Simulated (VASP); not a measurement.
**Potential calculation of GaAs (part 1 of 2)**

The run: potential calculation of GaAs (Imm2, 4 atoms in the cell). Method and program: Kohn-Sham DFT of a periodic cell, LDA, VASP PAW LDA potentials, recommended, no spin polarisation (VASP 6.6.1).

The structure was built on a prototype by a generator; it need not be a known phase.

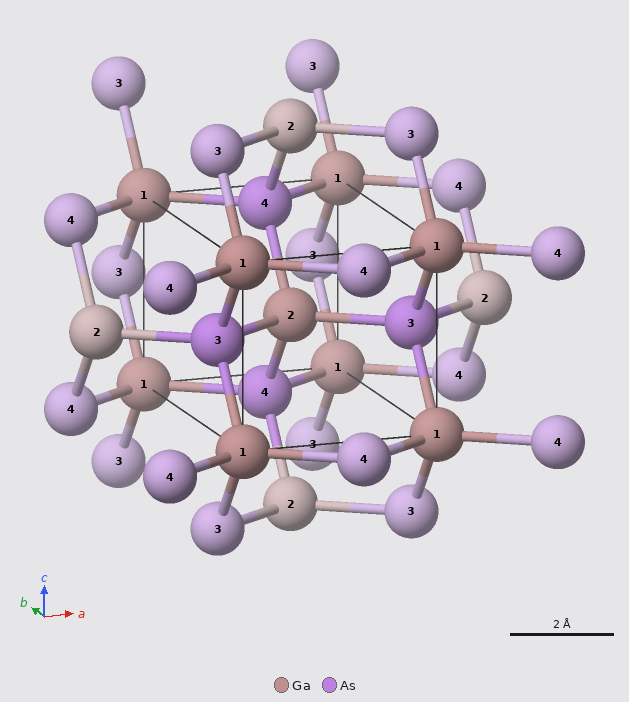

**Figure 1.** The structure as given in the input (ball-and-stick view of the cell of the calculation, seen slightly off an axis; neighbours outside the cell are drawn fainter; atoms are numbered from 1 in the order of the input). Near neighbours in the crystal (not all of them lie inside the picture): Ga has 4 As at 2.41 to 2.45 Å; As has 4 Ga at 2.41 to 2.45 Å.

### INCAR
```
SYSTEM = GaAs
PREC = Accurate
ENCUT = 220
EDIFF = 1E-6
ISMEAR = 0
SIGMA = 0.02
LREAL = .FALSE.
LASPH = .TRUE.
NELM = 100
ALGO = Normal
ISIF = 2
LWAVE = .FALSE.
LCHARG = .TRUE.
GGA = CA
LVHAR = .TRUE.
```

### KPOINTS
```
regular mesh
0
G
  3 2 3
  0 0 0
```

### POSCAR
```
GaAs                                    
1.0
    4.0396952780      0.0000000000      0.0000000000
    0.0000000000      5.7129918500      0.0000000000
    0.0000000000      0.0000000000      3.8179328492
  Ga              As            
     2     2
Direct
     0.0000000000000000    0.9959360943268111    0.0000000000000000
     0.5000000000000000    0.4959360943268111    0.5000000000000000
     1.0000000000000000    0.2540639056731889    0.5000000000000000
     0.5000000000000000    0.7540639056731889    0.0000000000000000
```

Hardware: 1 thread of Intel Xeon (Sapphire Rapids), 360 GiB of memory available, shared host.

Run as:
```bash
cat potpaw_LDA.64/Ga_d/POTCAR potpaw_LDA.64/As/POTCAR > POTCAR
mpirun -np 1 vasp_std > vasp.out
```

### OSZICAR
```
N       E                     dE             d eps       ncg     rms          rms(c)
DAV:   1     0.153510271225E+03    0.15351E+03   -0.12046E+04   358   0.135E+03
DAV:   2    -0.627934707412E+01   -0.15979E+03   -0.15660E+03   406   0.296E+02
DAV:   3    -0.187603958757E+02   -0.12481E+02   -0.12440E+02   412   0.820E+01
DAV:   4    -0.190364940362E+02   -0.27610E+00   -0.27522E+00   452   0.123E+01
DAV:   5    -0.190412455733E+02   -0.47515E-02   -0.47512E-02   400   0.132E+00    0.455E+00
DAV:   6    -0.185481549101E+02    0.49309E+00   -0.94557E-01   500   0.147E+01    0.249E+00
DAV:   7    -0.184585283531E+02    0.89627E-01   -0.32102E-01   412   0.410E+00    0.832E-01
DAV:   8    -0.184526282698E+02    0.59001E-02   -0.62049E-02   388   0.302E+00    0.189E-01
DAV:   9    -0.184523567051E+02    0.27156E-03   -0.61495E-03   424   0.125E+00    0.660E-02
DAV:  10    -0.184523067323E+02    0.49973E-04   -0.65000E-04   370   0.285E-01    0.265E-02
DAV:  11    -0.184523243953E+02   -0.17663E-04   -0.11903E-04   522   0.111E-01    0.121E-02
DAV:  12    -0.184523204593E+02    0.39361E-05   -0.26886E-05   384   0.557E-02    0.881E-03
DAV:  13    -0.184523204603E+02   -0.10286E-08   -0.41698E-06   342   0.982E-03
   1 F= -.18452320E+02 E0= -.18452318E+02  d E =-.414929E-05
```

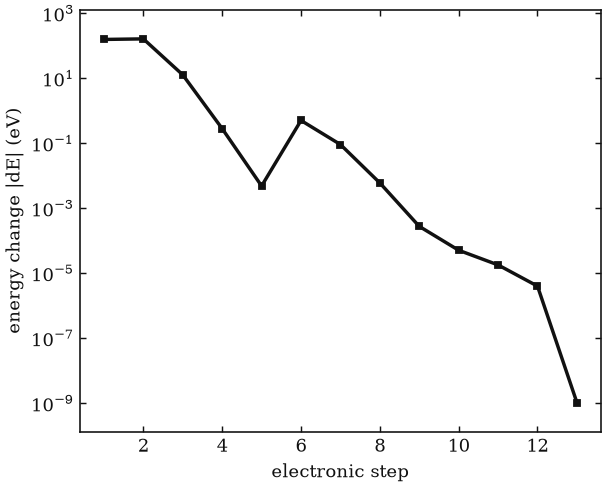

**Figure 2.** Convergence of the self-consistent field: energy change |dE| against the electronic step. It takes 13 electronic steps. The density is held fixed in the first few steps, and dE rises again when its update begins.

### Parts of OUTCAR
```
SYSTEM = GaAs
   PREC = Accurate
   ENCUT = 220
   EDIFF = 1E-6
   ISMEAR = 0
   LREAL = .FALSE.
   LASPH = .TRUE.
   NELM = 100
   ISIF = 2
   GGA = CA

 ion  position               nearest neighbor table
   1  0.000  0.996  0.000-   3 2.41   3 2.41   4 2.45   4 2.45
   2  0.500  0.496  0.500-   4 2.41   4 2.41   3 2.45   3 2.45
   3  0.000  0.254  0.500-   1 2.41   1 2.41   2 2.45   2 2.45
   4  0.500  0.754  0.000-   2 2.41   2 2.41   1 2.45   1 2.45

  LATTYP: Found a simple orthorhombic cell.
 ALAT       =     3.8179328492
 B/A-ratio  =     1.0580844236
 C/A-ratio  =     1.4963573420

  Lattice vectors:

 A1 = (   0.0000000000,   0.0000000000,   3.8179328492)
 A2 = (   4.0396952780,   0.0000000000,   0.0000000000)
 A3 = (   0.0000000000,   5.7129918500,   0.0000000000)

Analysis of symmetry for initial positions (statically):
=====================================================================
 Subroutine PRICEL returns following result:

  LATTYP: Found a body centered orthorhombic cell.
 ALAT       =     3.8179328492
 B/A-ratio  =     1.0580844236
 C/A-ratio  =     1.4963573420

  Lattice vectors:

 A1 = (  -2.0198476390,  -2.8564959250,  -1.9089664246)
 A2 = (   2.0198476390,  -2.8564959250,   1.9089664246)
 A3 = (  -2.0198476390,   2.8564959250,   1.9089664246)

   2 primitive cells build up your supercell.

 Routine SETGRP: Setting up the symmetry group for a
 simple orthorhombic supercell.

 Subroutine GETGRP returns: Found  4 space group operations
 (whereof  4 operations were pure point group operations)
 out of a pool of  8 trial point group operations.

The static configuration has the point symmetry C_2v.

Analysis of symmetry for dynamics (positions and initial velocities):
=====================================================================
 Subroutine PRICEL returns following result:

  LATTYP: Found a body centered orthorhombic cell.
 ALAT       =     3.8179328492
 B/A-ratio  =     1.0580844236
 C/A-ratio  =     1.4963573420

  Lattice vectors:

 A1 = (  -2.0198476390,  -2.8564959250,  -1.9089664246)
 A2 = (   2.0198476390,  -2.8564959250,   1.9089664246)
 A3 = (  -2.0198476390,   2.8564959250,   1.9089664246)

   2 primitive cells build up your supercell.

 Routine SETGRP: Setting up the symmetry group for a
 simple orthorhombic supercell.

 Subroutine GETGRP returns: Found  4 space group operations
 (whereof  4 operations were pure point group operations)
 out of a pool of  8 trial point group operations.

The dynamic configuration has the point symmetry C_2v.

 Subroutine INISYM returns: Found  4 space group operations
 (whereof  4 operations are pure point group operations),
 and found     2 'primitive' translations

----------------------------------------------------------------------------------------

                                     Primitive cell

  volume of cell :      44.0566

  direct lattice vectors                    reciprocal lattice vectors
    -2.019847639 -2.856495925 -1.908966425    -0.247543424 -0.175039634  0.000000000
     2.019847639 -2.856495925  1.908966425    -0.000000000 -0.175039634  0.261921841
    -2.019847639  2.856495925  1.908966425    -0.247543424  0.000000000  0.261921841

  length of vectors
     3.985411681  3.985411681  3.985411681     0.303177539  0.315026862  0.360389785

  position of ions in fractional coordinates (direct lattice)
     0.004063906  0.004063906  0.000000000
     0.745936094  0.245936094  0.500000000

  ion indices of the primitive-cell ions
   primitive index   ion index
                 1           1
                 2           4

----------------------------------------------------------------------------------------

 KPOINTS: regular mesh

Automatic generation of k-mesh.
 Grid dimensions read from file:
 generate k-points for:    3    2    3

 Generating k-lattice:

  Cartesian coordinates                     Fractional coordinates (reciprocal lattice)
     0.082514475  0.000000000  0.000000000     0.333333333  0.000000000  0.000000000
     0.000000000  0.087519817  0.000000000     0.000000000  0.500000000  0.000000000
     0.000000000  0.000000000  0.087307280     0.000000000  0.000000000  0.333333333

  Length of vectors
     0.082514475  0.087519817  0.087307280

  Shift w.r.t. Gamma in fractional coordinates (k-lattice)
     0.000000000  0.000000000  0.000000000

 Subroutine IBZKPT returns following result:
 ===========================================

 Found      8 irreducible k-points:

 Following reciprocal coordinates:
            Coordinates               Weight
  0.000000  0.000000  0.000000      1.000000
  0.333333  0.000000  0.000000      2.000000
  0.000000  0.500000  0.000000      1.000000
  0.333333  0.500000  0.000000      2.000000
  0.000000  0.000000  0.333333      2.000000
  0.333333  0.000000  0.333333      4.000000
  0.000000  0.500000  0.333333      2.000000
  0.333333  0.500000  0.333333      4.000000
   k-points           NKPTS =      8   k-points in BZ     NKDIM =      8   number of bands    NBANDS=     22
   number of dos      NEDOS =    301   number of ions     NIONS =      4
   total plane-waves  NPLWV =  10080
   dimension x,y,z NGX =    20 NGY =   28 NGZ =   18
   dimension x,y,z NGXF=    40 NGYF=   56 NGZF=   36
   ions per type =               2   2
   NGX,Y,Z   is equivalent  to a cutoff of   8.23,  8.15,  7.84 a.u.
   NGXF,Y,Z  is equivalent  to a cutoff of  16.46, 16.30, 15.68 a.u.
 SYSTEM =  GaAs
   PREC   = accura    normal or accurate (medium, high low for compatibility)
   ISTART =      0    job   : 0-new  1-cont  2-samecut
   ICHARG =      2    charge: 1-file 2-atom 10-const
   ISPIN  =      1    spin polarized calculation?
   LNONCOLLINEAR =      F non collinear calculations
   LSORBIT =      F    spin-orbit coupling
   LASPH  =      T    aspherical Exc in radial PAW
   ENCUT  =  220.0 eV  16.17 Ry    4.02 a.u.   4.89  6.91  4.62*2*pi/ulx,y,z
   NELM   =    100;   NELMIN=  2; NELMDL= -5     # of ELM steps
   EDIFF  = 0.1E-05   stopping-criterion for ELM
   LREAL  =      F    real-space projection
   EDIFFG = 0.1E-04   stopping-criterion for IOM
   NSW    =      0    number of steps for IOM
   IBRION =     -1    ionic relax: 0-MD 1-quasi-New 2-CG
   NFREE  =      0    steps in history (QN), initial steepest desc. (CG)
   ISIF   =      2    stress and relaxation
   ISYM   =      2    0-nonsym 1-usesym 2-fastsym
   POTIM  = 0.5000    time-step for ionic-motion
   TEBEG  =    0.0;   TEEND  =   0.0 temperature during run
   PSTRESS=    0.0 pullay stress
   NELECT =      36.0000    total number of electrons
   NUPDOWN=      -1.0000    fix difference up-down
   EMIN   =  10.00;   EMAX   =-10.00  energy-range for DOS
   EFERMI =   0.00;   METHOD = LEGACY
   ISMEAR =     0;   SIGMA  =   0.02  broadening in eV -4-tet -1-fermi 0-gaus
   EFERMI_NEDOS =   21; number of points for ismear=-14 and -15
   IALGO  =     38    algorithm
   IMIX   =      4    mixing-type and parameters
     AMIX     =   0.40;   BMIX     =  1.00
     AMIX_MAG =   1.60;   BMIX_MAG =  1.00
  volume/ion in A,a.u.               =      22.03       148.65
  Fermi-wavevector in a.u.,A,eV,Ry     =   1.214774  2.295590 20.077790  1.475676
  Thomas-Fermi vector in A             =   2.350183
   LORBIT       =      0    0 simple, 1 ext, 2 COOP (PROOUT), +10 PAW based schemes
   GGA     = CA    functional components
   LHFCALC =     F    Hartree Fock is set to
   AEXX    =    0.0000 exact exchange contribution
   IVDW    =     0    specifies the selected vdW correction
   LEPSILON=     F    determine dielectric tensor
   LRPA    =     F    only Hartree local field effects (RPA)
 non-spin polarized calculation
 Gauss-broadening in eV      SIGMA  =   0.02
  energy-cutoff  :      220.00
  volume of cell :       88.11
 maximum number of plane-waves:       665
 NGX is ok and might be reduce to    20
   NGX =  9   NGY = 13   NGZ =  9

 number of electron      36.0000023 magnetization
```

The VASP run behind this (4 atoms in its input) took 5.9 s of wall time on one MPI rank of Intel Xeon Platinum 8488C (Sapphire Rapids). The machine was shared, so the time is rough.
